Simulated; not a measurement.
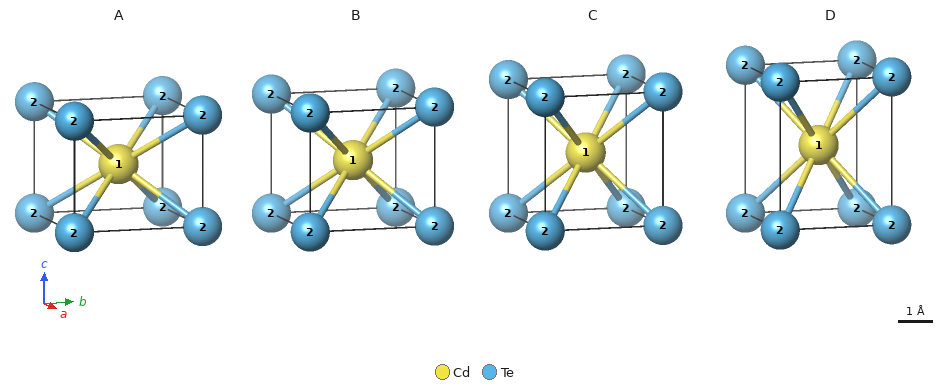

4 geometries from one relaxation of a crystal of CdTe (built on the CuAu (L1_0)_123 type) (coarse preliminary run), in shuffled order. Style: ball-and-stick. Shown: the cell of the calculation, slightly off an axis.

Case: CuAu (L1_0) type (P4/mmm, No. 123).

Theory: DFT r2SCAN, scalar-relativistic, plane waves, PAW. Set-up: plane-wave cutoff 500 eV; k-point mesh 6 × 6 × 4; occupations gaussian; smearing width 0.1 eV; no spin polarisation; cell and atoms relaxed; force threshold 0.04 eV/Å; at most 70 steps.

**Order the frames from highest to lowest energy.**

D, C, B, A. They are steps 0, 3, 5, 9, at +197 meV per atom, +143 meV per atom, +66.5 meV per atom relative to the last. No atom moves by more than 0.005 Å relative to the cell. The volume changes by −0.5 %, with a = b 3.453 → 3.967 Å (+14.9 %), c 4.423 → 3.333 Å (−24.7 %). Among the contacts that change: Te2–Te2 4.423 → 3.333 Å, Te2–Te2 (another image) 3.453 → 3.967 Å, Cd1–Te2 3.294 → 3.263 Å. The space group stays P4/mmm (No. 123). The energy falls by 197 meV per atom in 7 accepted moves (9 points after the start). All forces vanish by symmetry, so only the cell relaxes. Pressure: 1.16 GPa at the start and 0.15 GPa at the end. The line search rejected the trial step at point 7 of the run. At 1 point the geometry stayed and the basis and grid were re-selected for the new cell (energy shift of 2.4 meV per atom at most each time). The run took 30 s on 1 thread of Intel(R) Xeon(R) 6975P-C (Granite Rapids), with other jobs on the host, peak memory 0.53 GiB.
